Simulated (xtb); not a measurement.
# C2H8GeO2Si (SMILES [CH3][GeH]1[O]C[SiH2][O]1): GFN2-xTB

We compute a structure relaxation of C2H8GeO2Si. 

Program for the calculation: xtb 6.7.1.

2 further runs of the same task are left out: 2 set aside as unsound or not needed.

## (1) The molecule

C2H8GeO2Si: 14 atoms, total charge 0, spin state singlet. SMILES: `[CH3][GeH]1[O]C[SiH2][O]1`. All atoms were displaced at random from a relaxed shape. The run starts from this shape.

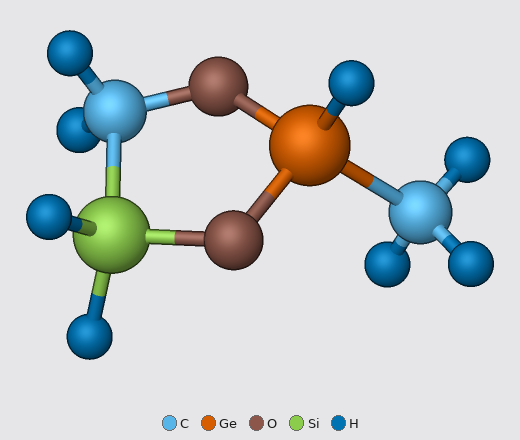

The structure, seen from a chosen angle (carbon blue, germanium orange, oxygen brown, silicon green, hydrogen blue).

## (2) A structure relaxation at GFN2-xTB

input.inp reads:

```
$opt
   hessian=old
$end
```

mol.coord reads:

```
$coord
     -2.382547800667      1.545871558989      3.745134822828  c
      0.714014118929      1.056904924242      1.601731863233  ge
      1.315589533442     -1.970946553462      0.846597303832  o
      1.461608671092     -2.858815475856     -1.615394583114  c
      0.351130011217     -0.006160507166     -3.647662749320  si
      0.188141132968      2.278839630947     -1.462175588929  o
     -2.297094385311      0.692112193144      5.625809159317  h
     -3.875015699374      0.848392543651      2.800970959182  h
     -2.921856739374      3.625552953662      3.870952788206  h
      2.974277742071      2.538469103210      2.540604493731  h
      3.352241864257     -3.341281452735     -2.156479864378  h
      0.191769407127     -4.497888327312     -2.028847761921  h
      2.384418629530      0.779663204498     -5.401706538198  h
     -2.143913185649     -0.026172706826     -4.921640513498  h
$end
```

The run is started by

```bash
$ xtb mol.coord --gfn2 -o tight -u 0 --input input.inp --parallel 1 > run.log
```

Standard output:

```text
* xtb version 6.7.1
[...]
          :  # basis functions                  44          :
[...]
          :  # electrons                        36          :
[...]
          :  Hamiltonian                  GFN2-xTB          :
[...]
          :  net charge                          0          :
          :  unpaired electrons                  0          :
[...]
   *** convergence criteria satisfied after 14 iterations ***
[...]
   *** GEOMETRY OPTIMIZATION CONVERGED AFTER 15 ITERATIONS ***
[...]
   *** convergence criteria satisfied after 3 iterations ***
[...]
         ::                     SUMMARY                     ::
         :::::::::::::::::::::::::::::::::::::::::::::::::::::
         :: total energy             -20.228239392952 Eh    ::
         :: gradient norm              0.000251784201 Eh/a0 ::
         :: HOMO-LUMO gap              5.342415369791 eV    ::
         ::.................................................::
         :: SCC energy               -20.380526102852 Eh    ::
         :: -> isotropic ES            0.058004329315 Eh    ::
         :: -> anisotropic ES         -0.003075529155 Eh    ::
         :: -> anisotropic XC          0.000220986310 Eh    ::
         :: -> dispersion             -0.009710367719 Eh    ::
         :: repulsion energy           0.152286709900 Eh    ::
         :: add. restraining           0.000000000000 Eh    ::
         :: total charge              -0.000000000000 e     ::
         :::::::::::::::::::::::::::::::::::::::::::::::::::::
[...]
        18        2.0000           -0.3875981             -10.5471 (HOMO)
        19                         -0.1912679              -5.2047 (LUMO)
[...]
     #   Z          covCN         q      C6AA      α(0)
     1   6 c        3.662    -0.148    23.663     6.979
     2  32 ge       3.858     0.340   164.578    23.022
     3   8 o        1.632    -0.377    20.417     6.099
     4   6 c        3.656    -0.024    21.307     6.626
     5  14 si       3.876     0.537    95.845    18.725
     6   8 o        1.547    -0.453    21.992     6.327
     7   1 h        0.925     0.068     2.109     2.271
     8   1 h        0.925     0.085     1.933     2.174
     9   1 h        0.925     0.067     2.117     2.275
    10   1 h        0.934     0.013     2.836     2.633
    11   1 h        0.924     0.019     2.744     2.590
    12   1 h        0.924     0.022     2.697     2.568
    13   1 h        0.920    -0.075     4.765     3.414
    14   1 h        0.919    -0.074     4.742     3.406
[...]
     #   Z sym  total        # sym  WBO       # sym  WBO       # sym  WBO
 ---------------------------------------------------------------------------
     1   6 c    3.992 --     9 h    0.966     7 h    0.965     8 h    0.955
                             2 ge   0.865    10 h    0.117
     2  32 ge   3.799 --     3 o    1.116     6 o    0.951     1 c    0.865
                            10 h    0.769
     3   8 o    2.250 --     2 ge   1.116     4 c    0.968
     4   6 c    3.899 --    12 h    0.985    11 h    0.984     3 o    0.968
                             5 si   0.855
     5  14 si   3.757 --     6 o    1.125    14 h    0.882    13 h    0.881
                             4 c    0.855
     6   8 o    2.307 --     5 si   1.125     2 ge   0.951
     7   1 h    0.995 --     1 c    0.965
     8   1 h    0.993 --     1 c    0.955
     9   1 h    0.995 --     1 c    0.966
[...]
molecular dipole:
                 x           y           z       tot (Debye)
 q only:       -0.346       0.215      -0.009
   full:       -0.346       0.075       0.268       1.129
molecular quadrupole (traceless):
[...]
          | TOTAL ENERGY              -20.228239392952 Eh   |
          | GRADIENT NORM               0.000251784201 Eh/α |
          | HOMO-LUMO GAP               5.342415369791 eV   |
           -------------------------------------------------
[...]
```

Standard error:

```text
normal termination of xtb
```

Wall time 0.53 s (1 thread of Intel Xeon at 2.50GHz (Skylake/Cascade Lake), shared host).

Step by step:

```csv
step,energy from the first frame kept (eV)
0,0.0000
1,-0.4439
2,-0.5294
3,-0.5425
4,-0.5462
5,-0.5470
6,-0.5473
7,-0.5474
8,-0.5475
9,-0.5476
10,-0.5477
11,-0.5477
12,-0.5478
13,-0.5478
14,-0.5478
```

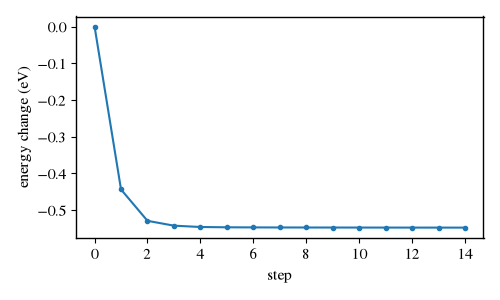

Energy along the run.

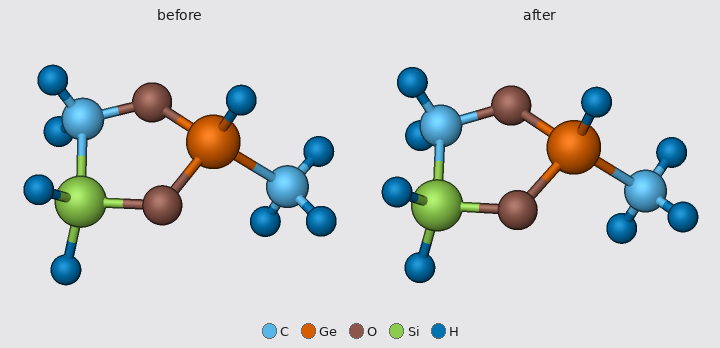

Before and after, at one scale.

After the run. Bond lengths: C1–Ge2 1.972 Å, Ge2–O3 1.769 Å, O3–C4 1.433 Å, C4–Si5 1.923 Å, Ge2–O6 1.794 Å, Si5–O6 1.625 Å, C1–H7 1.086 Å, C1–H8 1.087 Å, C1–H9 1.085 Å, Ge2–H10 1.517 Å, C4–H11 1.094 Å, C4–H12 1.093 Å, Si5–H13 1.459 Å, Si5–H14 1.460 Å. Some angles: C1–Ge2–O3 111.7°, C1–Ge2–O6 111.4°, O3–Ge2–O6 97.0°, Ge2–O3–C4 118.0°, O3–C4–Si5 108.8°, C4–Si5–O6 99.5°, Ge2–O6–Si5 116.2°, C1–Ge2–H10 118.0°, O3–Ge2–H10 111.3°, O6–Ge2–H10 105.2°.

## (3) What came out

Level: GFN2-xTB.

| quantity | value |
| --- | --- |
| total energy at the end | -20.22824 Eh |
| dipole moment | 1.13 D |
| HOMO energy | -10.55 eV |
| LUMO energy | -5.20 eV |
| HOMO–LUMO gap | 5.34 eV |
| dispersion energy | -25.49 kJ/mol |
| mean polarisability (D4 model) | 89.1 bohr³ |

**Reading.** At the final geometry: Bond lengths: C1–Ge2 1.972 Å, Ge2–O3 1.769 Å, O3–C4 1.433 Å, C4–Si5 1.923 Å, Ge2–O6 1.794 Å, Si5–O6 1.625 Å, C1–H7 1.086 Å, C1–H8 1.087 Å, C1–H9 1.085 Å, Ge2–H10 1.517 Å, C4–H11 1.094 Å, C4–H12 1.093 Å, Si5–H13 1.459 Å, Si5–H14 1.460 Å. Some angles: C1–Ge2–O3 111.7°, C1–Ge2–O6 111.4°, O3–Ge2–O6 97.0°, Ge2–O3–C4 118.0°, O3–C4–Si5 108.8°, C4–Si5–O6 99.5°, Ge2–O6–Si5 116.2°, C1–Ge2–H10 118.0°, O3–Ge2–H10 111.3°, O6–Ge2–H10 105.2°. The optimisation took 15 steps and changed the energy by -0.548 eV.
